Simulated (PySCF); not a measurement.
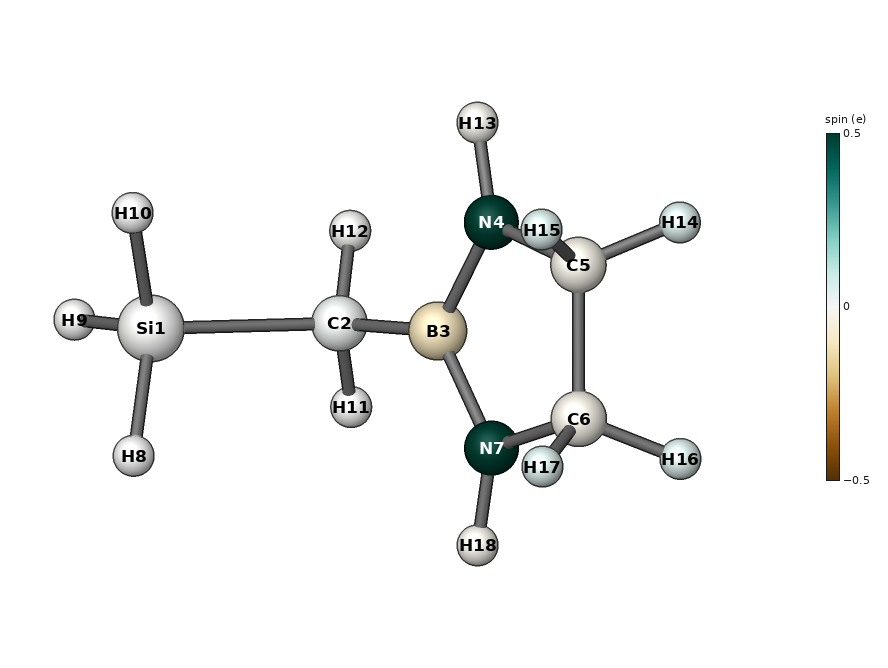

Atoms are coloured by their Mulliken spin populations. The species has charge +1 and is a spin doublet. The computed structure is the end point of a GFN2-xTB optimisation. No frequency run is at hand to confirm it as a minimum. Properties computed with UKS B3LYP, pcH-1 on B C H N Si, non-relativistic (PySCF 2.14.0).

Which atom carries the largest spin population?

Answer. N4, N7 (0.50 e).

Which atom has the lowest spin population?

Answer. B3 (−0.11 e); a negative value comes from spin polarisation.

Give the Mulliken spin populations atom by atom.

```json
{"atom": "Si1", "value (e)": "0.00"}
{"atom": "C2", "value (e)": "0.01"}
{"atom": "B3", "value (e)": "−0.11"}
{"atom": "N4", "value (e)": "0.50"}
{"atom": "C5", "value (e)": "−0.03"}
{"atom": "C6", "value (e)": "−0.03"}
{"atom": "N7", "value (e)": "0.50"}
{"atom": "H8", "value (e)": "0.00"}
{"atom": "H9", "value (e)": "0.00"}
{"atom": "H10", "value (e)": "0.00"}
{"atom": "H11", "value (e)": "0.00"}
{"atom": "H12", "value (e)": "0.00"}
{"atom": "H13", "value (e)": "−0.02"}
{"atom": "H14", "value (e)": "0.05"}
{"atom": "H15", "value (e)": "0.05"}
{"atom": "H16", "value (e)": "0.05"}
{"atom": "H17", "value (e)": "0.05"}
{"atom": "H18", "value (e)": "−0.02"}
```

Mulliken values depend strongly on the basis set. The geometry is semi-empirical. Around B, Si such bond lengths and angles can be off by a tenth of an ångström or more and by several degrees, and values that hang on the shape move with them.

The PySCF run behind this (18 atoms in its input) needed 3.2 min of wall time on one thread of AMD EPYC, with a peak memory of 0.97 GiB. The host was shared with other jobs.
